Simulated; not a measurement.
**1T-TaO2 monolayer in a perpendicular field**

Wanted: the out-of-plane response of the 1T-TaO2 monolayer. A positive field points along +c.

Calculated with an electronic-structure code; plane-wave DFT, PBE-D3(BJ), built-in PAW.

## (1) The starting structure

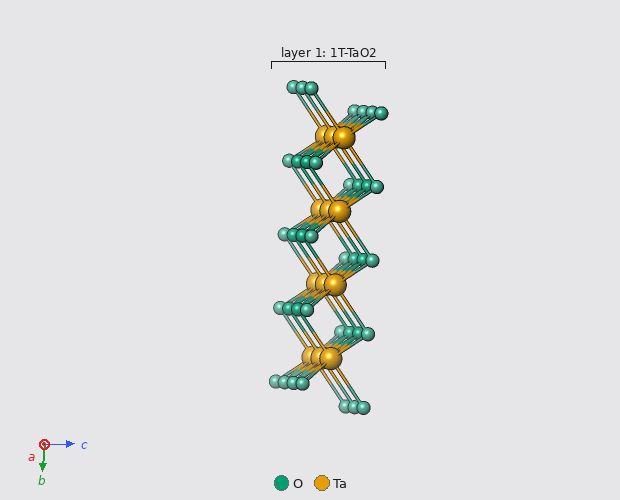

The cell as given, from the side, with the c axis across the page (oxygen teal, tantalum orange). 2×3×1 cells are drawn. Some periodic images of atoms are drawn too.

The cell holds 3 atoms: 2 O and 1 Ta. Its edges and angles: a = 3.184 Å, b = 3.184 Å, c = 35.953 Å, α = 90.0°, β = 90.0°, γ = 120.0°. Vacuum lies along c.

As a file:

```cif
data_structure
_symmetry_space_group_name_H-M 'P 1'
_symmetry_Int_Tables_number 1
_cell_length_a 3.1845
_cell_length_b 3.1845
_cell_length_c 35.9526
_cell_angle_alpha 90.000
_cell_angle_beta 90.000
_cell_angle_gamma 120.000
_cell_volume 315.75
loop_
_atom_site_label
_atom_site_type_symbol
_atom_site_fract_x
_atom_site_fract_y
_atom_site_fract_z
_atom_site_occupancy
O1 O 0.66667 0.33333 0.46589 1
Ta2 Ta 0.00000 0.00000 0.50000 1
O3 O 0.33333 0.66667 0.53411 1
```

## (2) Relaxation

The starting cell is a guess, so the in-plane lattice and the atoms are relaxed first, with the slab cut off from its images along the normal.

Input file input.yaml:

```yaml
crystal:
  lattice:
    - [3.18449, 0.0, 0.0]
    - [-1.592245, 2.7578492381, 0.0]
    - [0.0, 0.0, 35.9525696572]
  atoms:
    - { symbol: O, position: [0.6666666667, 0.3333333333, 0.4658915944] }
    - { symbol: Ta, position: [0.0, 0.0, 0.5], spin: 1.0 }
    - { symbol: O, position: [0.3333333333, 0.6666666667, 0.5341084056] }
  periodic: [true, true, false]
magnetization:
  spin_polarized: true
kpoints:
  mp_grid: { grid: [12, 12, 1] }
hamiltonian:
  xc: pbe
  dispersion: d3bj
scf:
  occupations: { method: fermi_dirac, width: 0.05 }
  convergence: { dr2_threshold: 1.0e-09 }
relax:
  f_tol: 0.004
  max_steps: 90
  cell: {}
output:
  write_potential: true
  write_density: true
  volumetric_format: npy
```

Run with:

```
$ dft run input.yaml --threads 2 --pin off --max-ram 3072MiB --backend cpu --events-out ev --progress --plain --runs-dir out
```

Numbers of over 12 decimals in the logs are rounded to 6 here.

The log of the run:

```text
Warning: relax.cell: scf.convergence.dr2_threshold = 1e-9 eV is looser than the 1.93465395373e-10 eV advised for a relaxation that steers and ends on the stress (1e-10 eV for each atom of the cell: 3, times the square of relax.cell.stress_2d_tol = 0.05 N/m over 12.5 Å (the atoms' height at the walk's start and 5 Å past either face), 4.015e-2 GPa, over a crystal's default 0.05). What an SCF threshold leaves in a stress goes as its square root, and in the free energy as the threshold itself, and one threshold admits the most on a small cell: [figures from the program's tests cut] Set scf.convergence.dr2_threshold to 1.93465395373e-10 eV or tighter. [rest of the remark cut]
Engine: dft, x86_64-unknown-linux-gnu
Pseudopotentials: kind: paw
Pseudopotential: O, paw, valence charge 6, recommended cutoff 420 eV (normal), O.paw
Pseudopotential: Ta, paw, valence charge 13, recommended cutoff 420 eV (normal), Ta.paw
Functional definition: PBE
  parameter kappa = 0.804
  parameter beta = 0.066725
  exchange = pbe_x(kappa = kappa, mu = beta*pi^2/3)
  correlation = pbe_c(beta = beta)
Crystal: 3 atoms, lattice volume = 315.748 Å³
Basis set: ecut = 420 eV, 6229 PW (Γ), exchange–correlation on 48×48×486 points (8 copies of the dense FFT grid, shifted against one another)
Bands: 17, of which v1, the nominal top of the filled ones, is band 13 counted from 1 (12 counted from 0)
Symmetry: 12 space group operations
Space group: P-3m1 (ITA 164), of the structure as read, at distance tolerance 6.8e-5 Å
Magnetic group: BNS 164.85 (UNI 1315), of the structure as read, at distance tolerance 6.8e-5 Å
k-points: 19 of 144
Non-local potential: O, projectors of the file, l = 0: 2, l = 1: 2, l = 2: 1
Non-local potential: Ta, projectors of the file, l = 0: 3, l = 1: 2, l = 2: 2, l = 3: 1
PAW form: soft (Blöchl's): semilocal exchange-correlation on the pseudo side does not see the compensation charge
PAW one-centre angular grid: O, 110 points (default); XC on 64 Gauss nodes
PAW one-centre angular grid: Ta, 590 points (default); XC on 64 Gauss nodes
Initial density: superposition of atomic densities (neutral atoms: chi_scale 0, normalization atom)
Starting moments: Σ|m| = 1 μB on 1 of 3 sites
Initial wavefunctions: pseudopotential atomic-orbital guess
Functional: x = pbe(κ = 0.804, μ = 0.219515), c = pbe(β = 0.066725)
SCF iter   1: F=—  HF=-11071.411606 eV  |F-HF|=—  |Δ(HF+E_count)|=         —  Δρ=2.95e-2 (↑2.95e-2 ↓2.77e-2)  dr2=1.30e1  dr2_m=3.77e-2  M=0.574 μB ∫|m|=0.599 μB  β_m=0.30  ethr=3.10e-3  ⟨swp⟩=11.8  Hψ=5133  notcnv=0
Mixer restart at iter 1: flushing history
preconditioner: auto → LDOS  [metal: Δε(μ)=0.030 eV  Ē_g=8.779 eV  σ=0.050 eV  W_gap=0.15  n_scr=20 (ndim 8)  ℏωp=7.5 eV  f_vac=0.834  D(μ)=1.18/eV (n_scr^D=8)]
spin=Collinear: LDOS preconditioning applied to the charge; magnetization (m = ρ↑ − ρ↓) channel mixes plain (no charge-response kernel on spin).
SCF iter   2: F=—  HF=-11069.421846 eV  |F-HF|=—  |Δ(HF+E_count)|=    1.99e0  Δρ=1.58e-2 (↑1.58e-2 ↓1.42e-2)  dr2=3.96e0  dr2_m=1.87e-2  M=0.549 μB ∫|m|=0.574 μB  β_m=0.47  ethr=3.10e-3  ⟨swp⟩=4.1  Hψ=1889  notcnv=0  defer=1
SCF iter   3: F=—  HF=-11068.722096 eV  |F-HF|=—  |Δ(HF+E_count)|=   7.00e-1  Δρ=3.96e-3 (↑3.96e-3 ↓3.83e-3)  dr2=7.09e-2  dr2_m=3.21e-3  M=0.476 μB ∫|m|=0.501 μB  β_m=0.60  ethr=3.10e-3  ⟨swp⟩=4.6  Hψ=1886  notcnv=0  defer=3
SCF iter   4: F=—  HF=-11068.753105 eV  |F-HF|=—  |Δ(HF+E_count)|=         —  Δρ=2.16e-3 (↑2.16e-3 ↓1.44e-3)  dr2=9.09e-3  dr2_m=7.61e-3  M=0.304 μB ∫|m|=0.314 μB  β_m=0.60  ethr=2.84e-4  ⟨swp⟩=4.2  Hψ=1816  notcnv=0
SCF iter   5: F=—  HF=-11068.755810 eV  |F-HF|=—  |Δ(HF+E_count)|=   2.71e-3  Δρ=1.08e-3 (↑1.08e-3 ↓9.88e-4)  dr2=2.32e-4  dr2_m=2.99e-3  M=0.251 μB ∫|m|=0.257 μB  β_m=0.80  ethr=3.64e-5  ⟨swp⟩=3.4  Hψ=1479  notcnv=0
SCF iter   6: F=—  HF=-11068.758335 eV  |F-HF|=—  |Δ(HF+E_count)|=   2.52e-3  Δρ=4.11e-4 (↑3.37e-4 ↓4.11e-4)  dr2=1.74e-4  dr2_m=3.80e-4  M=0.148 μB ∫|m|=0.149 μB  β_m=0.88  ethr=9.30e-7  ⟨swp⟩=4.4  Hψ=1919  notcnv=0
SCF iter   7: F=—  HF=-11068.758940 eV  |F-HF|=—  |Δ(HF+E_count)|=   6.05e-4  Δρ=2.05e-4 (↑1.89e-4 ↓2.05e-4)  dr2=1.12e-5  dr2_m=1.09e-4  M=0.083 μB ∫|m|=0.084 μB  β_m=0.94  ethr=6.96e-7  ⟨swp⟩=3.2  Hψ=1373  notcnv=0
SCF iter   8: F=—  HF=-11068.759168 eV  |F-HF|=—  |Δ(HF+E_count)|=   2.28e-4  Δρ=6.50e-5 (↑6.24e-5 ↓6.50e-5)  dr2=1.83e-6  dr2_m=1.11e-5  M=0.011 μB ∫|m|=0.011 μB  β_m=0.97  ethr=4.49e-8  ⟨swp⟩=5.2  Hψ=2189  notcnv=0
SCF iter   9: F=—  HF=-11068.759173 eV  |F-HF|=—  |Δ(HF+E_count)|=   5.28e-6  Δρ=2.37e-5 (↑2.37e-5 ↓2.37e-5)  dr2=3.55e-7  dr2_m=1.52e-6  M=-0.011 μB ∫|m|=0.011 μB  β_m=0.92  ethr=7.33e-9  ⟨swp⟩=4.8  Hψ=2051  notcnv=0
SCF iter  10: F=—  HF=-11068.759177 eV  |F-HF|=—  |Δ(HF+E_count)|=   3.72e-6  Δρ=6.49e-6 (↑6.49e-6 ↓5.88e-6)  dr2=3.33e-8  dr2_m=9.53e-8  M=-0.002 μB ∫|m|=0.003 μB  β_m=0.92  ethr=1.42e-9  ⟨swp⟩=4.6  Hψ=1878  notcnv=0
SCF iter  11: F=—  HF=-11068.759177 eV  |F-HF|=—  |Δ(HF+E_count)|=   2.69e-7  Δρ=1.33e-6 (↑1.15e-6 ↓1.33e-6)  dr2=1.31e-9  dr2_m=3.74e-9  M=-0.000 μB ∫|m|=0.000 μB  β_m=0.96  ethr=1.33e-10  ⟨swp⟩=4.5  Hψ=1810  notcnv=0
SCF iter  12: F=—  HF=-11068.759177 eV  |F-HF|=—  |Δ(HF+E_count)|=   2.51e-8  Δρ=1.50e-7 (↑1.50e-7 ↓9.89e-8)  dr2=1.01e-10  dr2_m=6.39e-12  M=0.000 μB ∫|m|=0.000 μB  β_m=0.98  ethr=5.23e-12  ⟨swp⟩=5.2  Hψ=2058  notcnv=0
SCF iter  13: F=-11068.759177 eV  HF=-11068.759177 eV  |F-HF|=1.46e-11  |Δ(HF+E_count)|=  5.91e-10  Δρ=4.19e-8 (↑2.97e-8 ↓4.19e-8)  dr2=3.21e-12  dr2_m=2.42e-12  M=0.000 μB ∫|m|=0.000 μB  ethr=1.00e-12  ⟨swp⟩=8.2  Hψ=4670  notcnv=0
WARN: the starting moments were not kept: the SCF closed with an absolute magnetisation of 2.7e-5 μB, where they sum to 1 μB in size (1 site). That is at most 0.1 of that sum. Measured as dr2_m measures the in/out step, that magnetisation stands 1.3e-10 eV from none, at or under the dr2_threshold of 1.0e-9 eV: it is no larger than a step whose dr2_m would equal this threshold. The system may hold no moment; this SCF  [...]
SCF 1 converged in 13 iterations: F = -11068.759177 eV  dr2 = 3.21e-12
  greatest PAW one-centre occupation: 0.999 electrons in one spin orbital (limit 2), on the Ta atom at site 1 (counted from 0), in its partial waves of l = 0
relax step   1: F+E_penalty+E_count = -11068.75917749 eV  Δ(F+E_penalty+E_count) = +0.000e0 eV  max|allowed force component| = 2.714e0 eV/Å  Δτ_max = 0.0000 Å  P = -14.825 N/m  Ω = 315.748 Å³  fix = [c, alpha, beta]  reactions: c +0.000 N/m  (13 SCF iters, accepted)
Crystal: 3 atoms, lattice volume = 301.359 Å³
[...]
relax step   6: F+E_penalty+E_count = -11069.50496756 eV  Δ(F+E_penalty+E_count) = -4.186e-3 eV  max|allowed force component| = 1.042e-2 eV/Å  Δτ_max = 0.0096 Å  P = -0.123 N/m  Ω = 287.304 Å³  energy of the carried Pulay correction = +1.530e-2 eV  fix = [c, alpha, beta]  reactions: c -0.000 N/m  (10 SCF iters, accepted)
[...]
relax step   7: F+E_penalty+E_count = -11069.50514442 eV  Δ(F+E_penalty+E_count) = -1.769e-4 eV  max|allowed force component| = 7.287e-4 eV/Å  Δτ_max = 0.0002 Å  P = -0.000 N/m  Ω = 287.038 Å³  energy of the carried Pulay correction = +1.545e-2 eV  fix = [c, alpha, beta]  reactions: c -0.000 N/m  (8 SCF iters, accepted)
[...]
relax step   8: F+E_penalty+E_count = -11069.49677745 eV  Δ(F+E_penalty+E_count) = +8.367e-3 eV  max|allowed force component| = 4.922e-4 eV/Å  Δτ_max = 0.0000 Å  P = -0.255 N/m  Ω = 287.038 Å³  fix = [c, alpha, beta]  reactions: c -0.000 N/m  stress off target by 2.55e-1 N/m on what of the cell is left free  SCF on the basis re-selected at this cell (its energy is not comparable with the rows above)  (6 SCF iters)
[...]
relax step   9: F+E_penalty+E_count = -11069.49733778 eV  Δ(F+E_penalty+E_count) = -5.603e-4 eV  max|allowed force component| = 1.459e-3 eV/Å  Δτ_max = 0.0020 Å  P = -0.017 N/m  Ω = 286.331 Å³  energy of the carried Pulay correction = +3.914e-4 eV  fix = [c, alpha, beta]  reactions: c -0.000 N/m  (9 SCF iters, accepted)
iter 1 solved again at ethr=1.91e-7 eV; its pass at ethr=3.10e-3 eV (dr2=4.79e-5 eV) is discarded
SCF iter   1: F=—  HF=-11069.496885 eV  |F-HF|=—  |Δ(HF+E_count)|=         —  Δρ=3.61e-6 (↑3.61e-6 ↓3.59e-6)  dr2=2.28e-8  dr2_m=2.41e-12  M=-0.000 μB ∫|m|=0.000 μB  β_m=0.65  ethr=1.91e-7  ⟨swp⟩=6.8  Hψ=9190  notcnv=0
eigensolver tolerance schedule: the retry pair's looser diagonalisation over-reported the residual by 2101.74 of it (diagonalisation noise at 0.15 of the residual, at the tolerance the schedule requests for it); recorded, not acted on — ethr = c·dr2/N_el stays at c = 1.0e-1
preconditioner: auto → LDOS  [metal: Δε(μ)=0.079 eV  Ē_g=12.098 eV  σ=0.050 eV  W_gap=0.37  n_scr=18 (ndim 8)  ℏωp=9.0 eV  f_vac=0.850  D(μ)=2.48/eV (n_scr^D=14)]
spin=Collinear: LDOS preconditioning applied to the charge; magnetization (m = ρ↑ − ρ↓) channel mixes plain (no charge-response kernel on spin).
SCF iter   2: F=—  HF=-11069.497019 eV  |F-HF|=—  |Δ(HF+E_count)|=   1.34e-4  Δρ=1.21e-6 (↑1.21e-6 ↓1.21e-6)  dr2=4.04e-9  dr2_m=8.05e-13  M=-0.000 μB ∫|m|=0.000 μB  β_m=0.54  ethr=9.10e-11  ⟨swp⟩=5.4  Hψ=2132  notcnv=0
SCF iter   3: F=—  HF=-11069.497019 eV  |F-HF|=—  |Δ(HF+E_count)|=   1.41e-8  Δρ=5.50e-7 (↑5.48e-7 ↓5.50e-7)  dr2=6.33e-10  dr2_m=5.01e-13  M=-0.000 μB ∫|m|=0.000 μB  β_m=0.71  ethr=1.62e-11  ⟨swp⟩=3.3  Hψ=1173  notcnv=0
SCF iter   4: F=-11069.497019 eV  HF=-11069.497019 eV  |F-HF|=2.60e-10  |Δ(HF+E_count)|=   1.62e-9  Δρ=7.88e-8 (↑7.63e-8 ↓7.88e-8)  dr2=2.91e-11  dr2_m=8.62e-14  M=-0.000 μB ∫|m|=0.000 μB  ethr=2.53e-12  ⟨swp⟩=14.5  Hψ=6197  notcnv=0
the starting moments were not kept: the SCF closed with an absolute magnetisation of 4.0e-6 μB, where they sum to 1 μB in size (1 site). That is at most 0.1 of that sum. Measured as dr2_m measures the in/out step, that magnetisation stands 3.1e-12 eV from none, at or under the dr2_threshold of 1.0e-9 eV: it is no larger than a step whose dr2_m would equal this threshold.
SCF 10 converged in 4 iterations: F = -11069.497019 eV  dr2 = 2.91e-11
relax step  10: F+E_penalty+E_count = -11069.49701895 eV  Δ(F+E_penalty+E_count) = +3.188e-4 eV  max|allowed force component| = 1.419e-3 eV/Å  Δτ_max = 0.0000 Å  P = -0.024 N/m  Ω = 286.331 Å³  fix = [c, alpha, beta]  reactions: c -0.000 N/m  stress off target by 2.42e-2 N/m on what of the cell is left free  SCF on the basis re-selected at this cell (its energy is not comparable with the rows above)  (4 SCF iters)
basis re-selected at this cell: Δ(F+E_penalty+E_count) = +3.188e-4 eV, ΔP = -0.007 N/m vs the last step (what re-selecting the basis moved, of the pressure what is left beyond the Pulay correction that the steps carried, after the strain that the cell walked since its last selection, with what the two solves' SCF thresholds leave and, on support functions, any second-order correction that the steps lacked; it is no m [...]
WARN: The output density's exchange-correlation potential varies sharply where the density is thin. Do not read a vacuum level from v_tot or v_xc, or from such a field of the output density. On a cell that repeats whose density bears no net charge and no dipole along the vacuum's axis use v_es (v_loc + v_h of the components); under efield.dipole_correction with no amplitude use v_es + v_field, which holds any externa [...]
SCF converged after 4 iterations
Magnetization: -0.0000 μB (12.5000 up, 12.5000 down)
Absolute magnetization: 0.0000 μB (∫|ρ↑−ρ↓|, with the PAW one-centre terms)
Spin contamination: 0.0000 ħ² per cell (⟨S²⟩ above its minimum at these occupations)
Per-site moments (μB) at R_I (Å): [(-2.5693696532763136e-7, 0.858156), (-1.5617283424933737e-6, 0.858156), (-2.56936965318607e-7, 0.858156)]
Free energy (F): -11069.497019 eV
Harris-Foulkes:  -11069.497019 eV  (|F-HF|=2.60e-10)
Internal energy: -11069.477437 eV  (E = F + TS)
E sigma→0 (E₀):  -11069.487228 eV
Entropy (-TS):   -0.019582 eV (-6.527 meV/atom)
Fermi energy:    -5.079498 eV
--- Per-component energies (eV) ---
  E_band       = -638.810146
  E_kinetic    = 715.222471
  E_local      = -57649.396020  (includes V_loc(G=0)·N_el)
  E_nonlocal   = 109.819052
  E_hartree    = 28380.537138
  E_xc         = -365.498292
  E_vxc        = -391.585934  (∫ρ·V_xc dr)
  E_paw        = -8712.437764  (= ΣΔE_a)
  E_vpaw       = -183.948900  (= ΣTr[D̂ρ^β])
  E_aug_tail   = 0.005108  (compensation charges beyond the density's cutoff)
  E_ewald      = 26452.678901
  E_disp       = -0.408031  (pairwise vdW)
  E_smearing   = -0.019582  (= −TS)
  E_closure    = -0.000000  (closes the sum)
  Σ components = -11069.497019   (vs F -11069.497019, Δ=0.00e0)
--- Forces (eV/Å), atoms counted from 1 ---
  atom   1  O     -0.00000000     0.00000000    -0.00141900
  atom   2  Ta     0.00000000     0.00000000     0.00000000
  atom   3  O     -0.00000000    -0.00000000     0.00141900
  max |Σ_I F_I| component: 1.85e-17 eV/Å
--- 2D stress c σ (N/m, compression-positive) ---
       -0.024219       0.000000       0.000000
        0.000000      -0.024219       0.000000
        0.000000       0.000000      -0.000000
  P = ½ c Tr σ = -0.0242 N/m
--- Band table (eV; the first three rows and the last of 38) ---
  k-point 0 ↑: bands = [... 9 lower, -9.6559, -9.1462, -9.1462, -4.9210, -4.9210, -3.4421, -2.3110, -0.4617]
  k-point 1 ↑: bands = [... 9 lower, -9.5720, -9.4650, -9.2806, -4.9645, -4.7218, -3.4232, -2.0066, -0.6412]
  k-point 2 ↑: bands = [... 9 lower, -10.4047, -9.5695, -9.2192, -5.1187, -4.2275, -3.3649, -1.3865, -0.7399]
  k-point 18 ↓: bands = [... 9 lower, -10.5174, -10.5174, -9.8821, -4.1057, -3.6071, -3.6071, 0.6722, 0.6722]
  the weakly bound empty levels are not read free of the cell's end (no_gap_told)
--- Relaxed structure (8 steps of the walk, 7 accepted, 2 SCFs on fresh bases) ---
  F+E_penalty+E_count = -11069.49701895 eV   max|allowed force component| = 1.419e-3 eV/Å   (the final SCF, on the basis selected at the relaxed cell)
  cell:  # Å, volume = 286.3308 Å³
    - [3.032520, 0, 0]
    - [-1.516260, 2.626240, 0]
    - [0, 0, 35.9525696572]
  atoms:
    - { symbol: O, position: [0.666667, 0.333333, 0.468746] }
    - { symbol: Ta, position: [0, 0, 0.5] }
    - { symbol: O, position: [0.333333, 0.666667, 0.531254] }
```

Wall time 3.5 min (2 threads of AMD EPYC (Zen 3), shared host); peak memory 0.69 GiB.

The steps of the relaxation:

| step | energy less that of the first step (eV) | largest force component (eV/Å) | volume (Å³) |
| --- | --- | --- | --- |
| 1 | 0.0000 | 2.7144 | 315.75 |
| 2 | -0.6505 | 0.5712 | 301.36 |
| 3 | -0.7181 | 0.1499 | 296.21 |
| 4 | -0.4416 | 1.9426 | 266.94 |
| 5 | -0.7416 | 0.0140 | 290.13 |
| 6 | -0.7458 | 0.0104 | 287.30 |
| 7 | -0.7460 | 0.0007 | 287.04 |
| 8* | -0.7376 | 0.0005 | 287.04 |
| 9 | -0.7382 | 0.0015 | 286.33 |
| 10* | -0.7378 | 0.0014 | 286.33 |

Relaxation steps marked * repeat the geometry before them on a plane-wave basis chosen anew for their cell, so energy and pressure can jump there. Relaxation step 4 was tried and not accepted.

The run keeps the 12 symmetry operations that it works with, so distortions that break them were not tested.

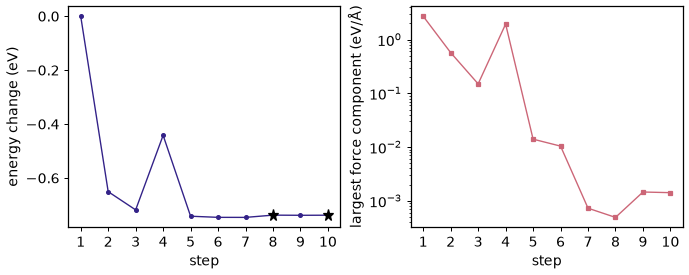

Energy and largest force along the relaxation. Stars mark steps on a basis chosen anew.

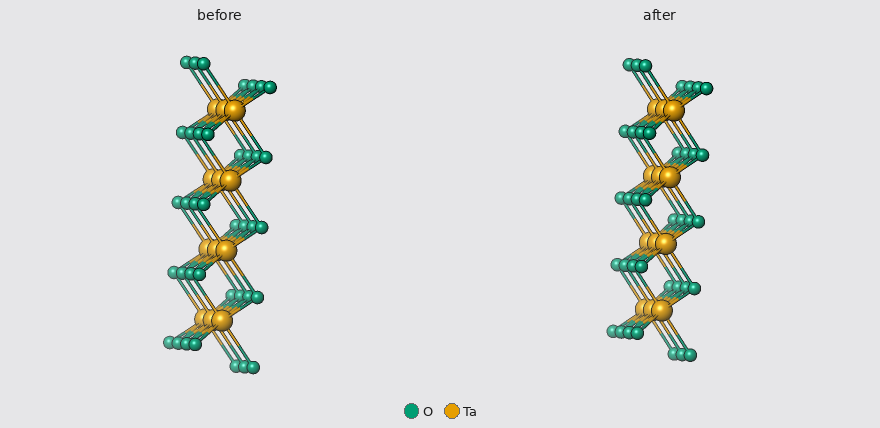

Before and after, at one scale.

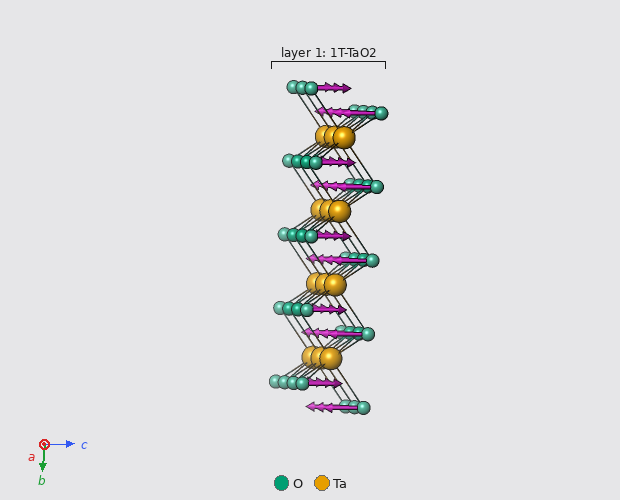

Displacements in the relaxation, exaggerated, measured against the changing cell; the longest in the cell stands for 0.10 Å. 2×3×1 cells are drawn. Some periodic images of atoms are drawn too.

| cell as run | before | after | change |
| --- | --- | --- | --- |
| a (Å) | 3.184 | 3.033 | -4.8 % |
| b (Å) | 3.184 | 3.033 | -4.8 % |

The atoms that moved most (Å, along periodic axes as changes of fractional coordinates times the final cell, across vacuum about the mean position):

| atom | dx | dy | dz | length |
| --- | --- | --- | --- | --- |
| O3 | 0.000 | 0.000 | -0.103 | 0.103 |
| O1 | 0.000 | 0.000 | 0.103 | 0.103 |

The relaxed structure:

```xyz
3
Lattice="3.0325 0.0000 0.0000 -1.5163 2.6262 0.0000 0.0000 0.0000 35.9526" Properties=species:S:1:pos:R:3
O     1.5163    0.8754   16.8526
Ta    0.0000    0.0000   17.9763
O     0.0000    1.7508   19.0999
```

Numbers from this step:

- energy at zero smearing: -11069.4872 eV

The lattice constant a goes from 3.184 to 3.033 Å.

(Continued in part 2 of 2.)

[Logs are printed without paths, hosts, clocks, repeated set-up lines and the standing remarks that a program may print on its own settings, such as how far it seeks lower states.]

[Hosts, paths, dates, database ids (printed as entryN), source tags and the programs' standing remarks are cut or masked in the printed files.]

[Maps of the electrostatic potential energy from the program leave out the sawtooth potential of an applied field or a dipole correction, so their vacuum need not be flat; planar profiles and work functions include it.]
